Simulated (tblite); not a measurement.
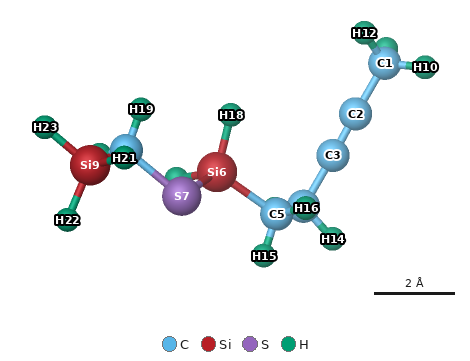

The input geometry (ball-and-stick view, seen at a tilt; atoms are numbered from 1 in the order of the input). Bond lengths as drawn: C–C 1.19 to 1.54 Å, C–H 1.08 to 1.11 Å, C–S 1.82 Å, C–Si 1.86 to 1.87 Å, H–Si 1.48 to 1.49 Å and S–Si 2.15 Å.

## Geometry relaxation of C6H14SSi2 (part 1 of 2)

The run: geometry relaxation of C6H14SSi2, SMILES CC#CCC[SiH2]SC[SiH3]. Method and program: GFN2-xTB geometry optimisation, gas phase (tblite 0.8.0).

It belongs to a series of runs on one base structure; here: C replaced by Si.

Log
```
step      E/eV     max force
  0    -724.90001    1.794
  1    -724.91749    3.974
  2    -724.99687    0.600
  3    -725.00918    0.235
  4    -725.01683    0.167
  5    -725.02327    0.187
  6    -725.02766    0.218
  7    -725.03106    0.172
  8    -725.03315    0.102
  9    -725.03499    0.105
 10    -725.03672    0.107
 11    -725.03840    0.102
 12    -725.03982    0.076
 13    -725.04100    0.084
 14    -725.04210    0.080
 15    -725.04326    0.082
 16    -725.04452    0.075
 17    -725.04589    0.080
 18    -725.04728    0.112
 19    -725.04847    0.098
 20    -725.04921    0.050
 21    -725.04967    0.044
 22    -725.05009    0.057
 23    -725.05055    0.067
 24    -725.05097    0.059
 25    -725.05128    0.043
 26    -725.05149    0.036
 27    -725.05169    0.047
 28    -725.05189    0.046
 29    -725.05205    0.029
 30    -725.05218    0.027
 31    -725.05232    0.042
 32    -725.05250    0.048
 33    -725.05273    0.040
 34    -725.05296    0.038
 35    -725.05314    0.035
 36    -725.05330    0.039
 37    -725.05349    0.037
 38    -725.05375    0.049
 39    -725.05405    0.056
 40    -725.05435    0.043
 41    -725.05460    0.035
 42    -725.05482    0.034
 43    -725.05504    0.036
 44    -725.05530    0.045
 45    -725.05555    0.044
 46    -725.05578    0.036
 47    -725.05599    0.040
 48    -725.05625    0.046
 49    -725.05658    0.060
 50    -725.05696    0.053
 51    -725.05730    0.046
 52    -725.05759    0.050
 53    -725.05791    0.068
 54    -725.05832    0.085
 55    -725.05877    0.073
 56    -725.05912    0.037
 57    -725.05935    0.033
 58    -725.05952    0.032
 59    -725.05969    0.036
 60    -725.05984    0.025
 61    -725.05997    0.025
 62    -725.06007    0.022
 63    -725.06016    0.023
 64    -725.06023    0.025
 65    -725.06030    0.022
 66    -725.06038    0.024
 67    -725.06047    0.027
 68    -725.06056    0.019
 69    -725.06064    0.018
 70    -725.06070    0.018
 71    -725.06077    0.018
 72    -725.06087    0.022
 73    -725.06100    0.029
 74    -725.06117    0.030
 75    -725.06136    0.033
 76    -725.06158    0.036
 77    -725.06181    0.045
 78    -725.06204    0.037
 79    -725.06220    0.024
 80    -725.06228    0.015
 81    -725.06232    0.014
 82    -725.06237    0.015
 83    -725.06242    0.017
 84    -725.06247    0.015
 85    -725.06251    0.016
 86    -725.06255    0.017
 87    -725.06260    0.018
 88    -725.06268    0.025
 89    -725.06280    0.030
 90    -725.06291    0.023
 91    -725.06300    0.022
 92    -725.06307    0.018
 93    -725.06315    0.022
 94    -725.06322    0.019
 95    -725.06326    0.010
 96    -725.06328    0.010
 97    -725.06329    0.010
 98    -725.06332    0.014
 99    -725.06335    0.014
100    -725.06338    0.012
101    -725.06341    0.014
102    -725.06345    0.019
103    -725.06350    0.022
104    -725.06355    0.014
105    -725.06357    0.022
106    -725.06357    0.057
107    -725.06359    0.008
```

Trajectory as extended XYZ (Å, eV, eV/Å), 10 of the 108 frames kept, from step=0 to step=107
```
23
Properties=species:S:1:pos:R:3:forces:R:3 step=0 energy=-724.90001
C     3.8402    2.0566    1.9118   -0.6160  -0.1050  -0.1650
C     3.3754    1.2364    0.7837    0.5270   0.8050   1.2200
C     3.0183    0.5477   -0.1205   -0.6060  -0.7640  -1.3320
C     2.5507   -0.2742   -1.2559    0.3730  -0.2460   1.1210
C     1.2770   -1.0629   -0.9060    0.3170  -0.3880  -0.0910
Si   -0.2960   -0.0628   -0.7916   -0.3330   0.9700   0.1600
S    -1.9512   -1.4003   -0.5185    0.1920  -0.2040   0.0010
C    -3.3696   -0.2757   -0.3744    0.4140   0.7250  -0.0590
Si   -4.9264   -1.2606   -0.1320   -1.5530  -0.8580   0.2650
H     4.4873    1.4902    2.5796    0.0220  -0.1020  -0.1300
H     4.3793    2.9319    1.5510    0.0090  -0.0710  -0.0780
H     2.9769    2.4100    2.5042    0.2670  -0.1760  -0.3050
H     2.4002    0.3425   -2.1282   -0.1380   0.3100  -0.2240
H     3.3493   -0.9991   -1.4956   -0.1420   0.2110   0.0880
H     1.1269   -1.8010   -1.6997    0.0800  -0.1230   0.0900
H     1.4188   -1.6188    0.0321    0.1160   0.1010  -0.2700
H    -0.5343    0.7023   -2.0360   -0.0060  -0.1250   0.2040
H    -0.2781    0.8682    0.3617   -0.0500  -0.1900  -0.2650
H    -3.2222    0.4019    0.4718    0.1940  -0.0780  -0.1600
H    -3.4451    0.3232   -1.2838    0.1870   0.0000   0.0600
H    -4.8957   -2.0496    1.1257    0.1340   0.2060  -0.3510
H    -5.2055   -2.1588   -1.2812    0.2050   0.2570   0.2880
H    -6.0810   -0.3202   -0.0115    0.4050  -0.1550  -0.0690
23
Properties=species:S:1:pos:R:3:forces:R:3 step=12 energy=-725.03982
C     3.8214    2.0430    1.8946   -0.0350   0.0050   0.0070
C     3.3637    1.2255    0.7919   -0.0300  -0.0190  -0.0130
C     2.9612    0.5566   -0.1172   -0.0110   0.0450  -0.0120
C     2.5376   -0.2742   -1.2265   -0.0220  -0.0350   0.0520
C     1.2729   -1.0795   -0.9060   -0.0090  -0.0020  -0.0210
Si   -0.2956   -0.0211   -0.7777   -0.0010  -0.0300   0.0000
S    -1.9266   -1.4031   -0.5153    0.0060   0.0140   0.0040
C    -3.3598   -0.2733   -0.3772   -0.0340   0.0240   0.0110
Si   -4.9675   -1.2731   -0.1226    0.0280  -0.0130  -0.0050
H     4.4782    1.4629    2.5432   -0.0110   0.0200  -0.0020
H     4.3675    2.9075    1.5164   -0.0030  -0.0140   0.0140
H     2.9643    2.3899    2.4722    0.0320   0.0150   0.0290
H     2.3749    0.3623   -2.1023   -0.0200  -0.0560   0.0140
H     3.3585   -0.9657   -1.4537   -0.0420   0.0240  -0.0470
H     1.1407   -1.8274   -1.6921   -0.0410   0.0000   0.0250
H     1.4310   -1.6308    0.0249   -0.0140   0.0300  -0.0490
H    -0.5495    0.7196   -2.0188    0.0050   0.0000   0.0350
H    -0.2926    0.8971    0.3608    0.0030  -0.0090  -0.0170
H    -3.1766    0.3951    0.4634    0.0350  -0.0120  -0.0530
H    -3.4082    0.3223   -1.2884    0.0590  -0.0200   0.0440
H    -4.8616   -2.0525    1.1100    0.0160   0.0290  -0.0200
H    -5.1738   -2.1531   -1.2717    0.0190   0.0260   0.0110
H    -6.0651   -0.3011   -0.0213    0.0680  -0.0210  -0.0060
23
Properties=species:S:1:pos:R:3:forces:R:3 step=24 energy=-725.05097
C     3.7976    2.0380    1.8926   -0.0030   0.0110   0.0030
C     3.3107    1.2246    0.7978    0.0080   0.0100   0.0000
C     2.9180    0.5678   -0.1246   -0.0070   0.0080   0.0010
C     2.5024   -0.2757   -1.2284    0.0100  -0.0060  -0.0020
C     1.2514   -1.0926   -0.9028   -0.0110   0.0050   0.0000
Si   -0.3015   -0.0235   -0.7663   -0.0130   0.0060   0.0140
S    -1.9065   -1.4223   -0.5016   -0.0320   0.0270   0.0050
C    -3.3219   -0.2704   -0.3786    0.0540  -0.0230  -0.0040
Si   -4.9271   -1.2662   -0.1283    0.0190   0.0220  -0.0040
H     4.4616    1.4535    2.5295   -0.0100  -0.0190  -0.0100
H     4.3503    2.8929    1.5035    0.0030   0.0060  -0.0160
H     2.9668    2.4042    2.4941   -0.0380  -0.0080   0.0050
H     2.3214    0.3472   -2.1102    0.0100  -0.0050   0.0250
H     3.3322   -0.9523   -1.4593    0.0120  -0.0150  -0.0320
H     1.1069   -1.8416   -1.6846    0.0010   0.0050  -0.0160
H     1.4127   -1.6442    0.0252    0.0090   0.0140   0.0080
H    -0.5597    0.7339   -1.9963   -0.0030  -0.0230   0.0120
H    -0.2942    0.9008    0.3672    0.0000  -0.0230   0.0050
H    -3.1236    0.4004    0.4546   -0.0090   0.0020   0.0020
H    -3.3445    0.3189   -1.2929   -0.0040  -0.0040   0.0020
H    -4.8163   -2.0396    1.1052    0.0060   0.0010   0.0020
H    -5.1293   -2.1406   -1.2801    0.0100   0.0000  -0.0050
H    -6.0122   -0.2862   -0.0293   -0.0130   0.0090   0.0030
23
Properties=species:S:1:pos:R:3:forces:R:3 step=36 energy=-725.05330
C     3.7766    2.0390    1.8879   -0.0060   0.0050   0.0120
C     3.2974    1.2308    0.7866    0.0100  -0.0050   0.0050
C     2.9179    0.5588   -0.1301    0.0040   0.0280  -0.0100
C     2.5020   -0.2791   -1.2370   -0.0010  -0.0030   0.0100
C     1.2522   -1.0955   -0.9039    0.0060  -0.0100  -0.0030
Si   -0.3030   -0.0344   -0.7489    0.0070  -0.0030  -0.0060
S    -1.9088   -1.4305   -0.4864    0.0350  -0.0160   0.0080
C    -3.3059   -0.2631   -0.3766   -0.0120   0.0170   0.0000
Si   -4.9138   -1.2530   -0.1300    0.0000   0.0050   0.0020
H     4.4366    1.4464    2.5213   -0.0020   0.0040   0.0100
H     4.3316    2.8967    1.5077   -0.0070  -0.0010  -0.0060
H     2.9409    2.3985    2.4877   -0.0140  -0.0050  -0.0050
H     2.3174    0.3530   -2.1107   -0.0110  -0.0160  -0.0060
H     3.3309   -0.9538   -1.4798   -0.0110  -0.0020  -0.0080
H     1.1003   -1.8423   -1.6862    0.0100  -0.0110   0.0010
H     1.4200   -1.6441    0.0249    0.0200  -0.0140  -0.0150
H    -0.5730    0.7170   -1.9779   -0.0050   0.0160  -0.0030
H    -0.2950    0.8795    0.3913    0.0040   0.0010   0.0100
H    -3.1076    0.4122    0.4529   -0.0060  -0.0020   0.0090
H    -3.3203    0.3211   -1.2940   -0.0060   0.0010  -0.0080
H    -4.7968   -2.0270    1.1034   -0.0080   0.0050  -0.0080
H    -5.1024   -2.1277   -1.2850   -0.0050   0.0100   0.0120
H    -6.0020   -0.2755   -0.0306   -0.0020  -0.0030  -0.0030
23
Properties=species:S:1:pos:R:3:forces:R:3 step=48 energy=-725.05625
C     3.7328    2.0371    1.8839   -0.0060  -0.0040  -0.0030
C     3.2918    1.2232    0.7699   -0.0110   0.0100   0.0050
C     2.9195    0.5648   -0.1599    0.0090   0.0000   0.0070
C     2.5046   -0.2823   -1.2610    0.0070   0.0180   0.0060
C     1.2693   -1.1130   -0.9085    0.0230   0.0000  -0.0180
Si   -0.2871   -0.0570   -0.7204    0.0270   0.0010   0.0070
S    -1.9002   -1.4377   -0.4481   -0.0420  -0.0160   0.0110
C    -3.2868   -0.2498   -0.3669    0.0230  -0.0140  -0.0040
Si   -4.9034   -1.2274   -0.1290    0.0100   0.0040  -0.0020
H     4.3866    1.4579    2.5362   -0.0050  -0.0090  -0.0120
H     4.2813    2.9059    1.5197   -0.0120  -0.0050  -0.0060
H     2.8738    2.3781    2.4614   -0.0050   0.0060  -0.0040
H     2.2948    0.3415   -2.1353    0.0180  -0.0020   0.0090
H     3.3386   -0.9476   -1.5145   -0.0190   0.0160   0.0030
H     1.1147   -1.8534   -1.6960   -0.0220  -0.0210   0.0060
H     1.4634   -1.6682    0.0114   -0.0110   0.0020  -0.0160
H    -0.5848    0.7132   -1.9312    0.0190   0.0100  -0.0190
H    -0.2703    0.8426    0.4305    0.0270   0.0160   0.0200
H    -3.0897    0.4334    0.4565   -0.0040  -0.0130   0.0040
H    -3.2826    0.3221   -1.2922   -0.0110  -0.0010   0.0020
H    -4.7915   -2.0022    1.1036   -0.0150   0.0000   0.0040
H    -5.0831   -2.1000   -1.2861   -0.0120  -0.0030   0.0010
H    -5.9963   -0.2545   -0.0375    0.0120   0.0070  -0.0010
23
Properties=species:S:1:pos:R:3:forces:R:3 step=59 energy=-725.05969
C     3.6619    2.0366    1.8754    0.0010   0.0010   0.0000
C     3.2559    1.2205    0.7503   -0.0050   0.0220   0.0130
C     2.9124    0.5645   -0.1918    0.0090  -0.0120   0.0210
C     2.5089   -0.2861   -1.2935    0.0170   0.0130   0.0000
C     1.2923   -1.1363   -0.9253    0.0050  -0.0020  -0.0030
Si   -0.2525   -0.0786   -0.6783   -0.0030   0.0120  -0.0040
S    -1.8786   -1.4447   -0.3987   -0.0340   0.0080  -0.0070
C    -3.2602   -0.2482   -0.3516    0.0180  -0.0210   0.0070
Si   -4.8944   -1.2002   -0.1273    0.0080   0.0080   0.0000
H     4.3100    1.4641    2.5394   -0.0060  -0.0010  -0.0120
H     4.2045    2.9147    1.5250   -0.0080  -0.0050   0.0020
H     2.7851    2.3626    2.4351    0.0030   0.0050  -0.0040
H     2.2820    0.3396   -2.1618   -0.0060  -0.0150  -0.0050
H     3.3520   -0.9334   -1.5577    0.0070  -0.0120  -0.0020
H     1.1179   -1.8717   -1.7128    0.0040  -0.0030  -0.0230
H     1.5116   -1.6986   -0.0164    0.0110  -0.0110   0.0050
H    -0.5542    0.7120   -1.8755   -0.0100   0.0120   0.0010
H    -0.1824    0.8006    0.4875   -0.0090   0.0040  -0.0030
H    -3.0706    0.4397    0.4694    0.0000   0.0020   0.0000
H    -3.2402    0.3156   -1.2820    0.0050  -0.0050   0.0130
H    -4.8161   -1.9706    1.1106   -0.0070  -0.0020   0.0010
H    -5.0838   -2.0726   -1.2833   -0.0040  -0.0030   0.0040
H    -5.9661   -0.2026   -0.0503    0.0070   0.0040  -0.0040
```

Timing: the GFN2-xTB geometry optimisation behind this (23 atoms in its input) took 1.3 s (wall time) on one thread of Arm Neoverse V1, with a peak memory of 0.18 GiB. The host was shared with other jobs.
